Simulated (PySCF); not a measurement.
# C₆H₁₂AlClO (SMILES CCO/C=C(\C)[CH2][AlH][Cl]): what the fields show

Input

```
{"job": {"kind": "nmr", "xc": "PBE0", "basis": "pcSseg-1"}, "charge": 0, "multiplicity": 1}
C     -3.515290    -0.827741     0.157945
C     -2.465390     0.153224    -0.337569
O     -1.229497    -0.177869     0.260413
C     -0.201617     0.685233    -0.001692
C      1.073504     0.373317     0.236007
C      1.471603    -0.977106     0.738601
C      2.203791     1.316634    -0.045062
Al     3.192079     0.314510    -1.482581
Cl     2.270285    -0.367079    -3.152302
H     -4.473063    -0.613062    -0.307600
H     -3.616202    -0.752593     1.237259
H     -3.215777    -1.842015    -0.091357
H     -2.377454     0.092317    -1.432415
H     -2.747014     1.183379    -0.072848
H     -0.487073     1.662678    -0.376438
H      0.620966    -1.652001     0.754286
H      2.249641    -1.387890     0.067959
H      1.901265    -0.917655     1.737837
H      1.811848     2.311073    -0.280818
H      2.830120     1.423346     0.848891
H      4.694354     0.016242    -1.334609
```

Run with:

```sh
OMP_NUM_THREADS=1 python probes_run.py task.json out
```

Geometry: GFN2-xTB.

The calculation used PySCF 2.14.0, PBE0/pcSseg-1, SCF density, gas phase, non-relativistic.

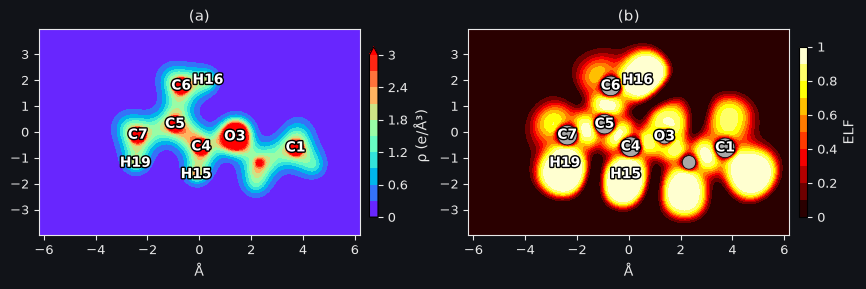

Figure 1. (a) total electron density; (b) ELF on the plane of atoms C5, C4 and H15. Grey discs cover the atomic cores in the ELF map.

**Interpret the plot.**

Atoms in the plane: C, O and H. C–C (1.33 Å): ρ is about 2.3 e/Å³ halfway; the ELF peaks at about 0.95 between the atoms; a short, multiple covalent bond. C–O (1.37 Å): ρ is about 2.3 e/Å³ halfway, with its minimum of 1.9 e/Å³ about 0.5 Å from C; the ELF peaks at about 0.90 between the atoms; a polar covalent bond. C–H (1.09 Å): ρ at the midpoint is about 2 e/Å³; the ELF climbs to about 1 towards the hydrogen, as it does in any bond to H (a covalent bond by its length). C–C (1.49 Å): the density is about 1.7 e/Å³ at the midpoint; the ELF peaks at about 0.95 between the atoms (a shared electron pair). The ELF also peaks beside O3, away from the bonds: lone-pair regions.

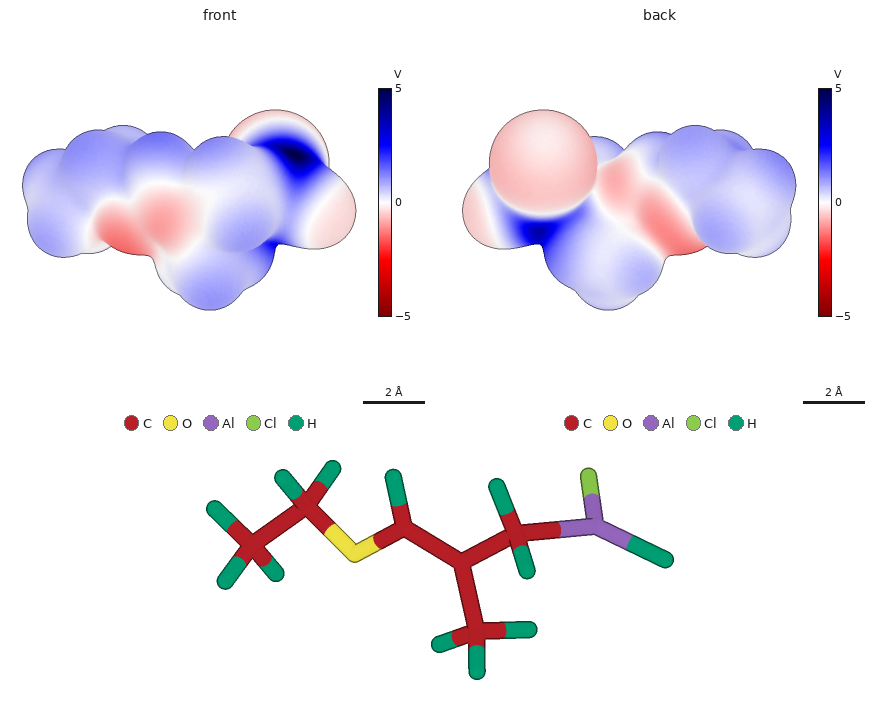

Figure 2. The electrostatic potential painted on the density surface at 0.004 e/bohr³, seen from the front and from behind; red is negative and blue positive. The bare structure is drawn below in the same view.

**Which sites attract a positive test charge, and which a negative one?**

A positive charge is drawn to the negative regions and a negative charge to the positive ones. The most negative region (about −1.4 V) lies over O3, the most positive (about +4.3 V) over Al8. O3 is a likely acceptor of a hydrogen bond.

**How polar is the molecule by this calculation?**

Its dipole moment is 1.86 D.

Run time: the PBE0/pcSseg-1 NMR shielding run behind this (21 atoms in its input) took 2.1 min on one thread of Arm Neoverse N1, with a peak memory of 1.1 GiB. The host was shared with other jobs.
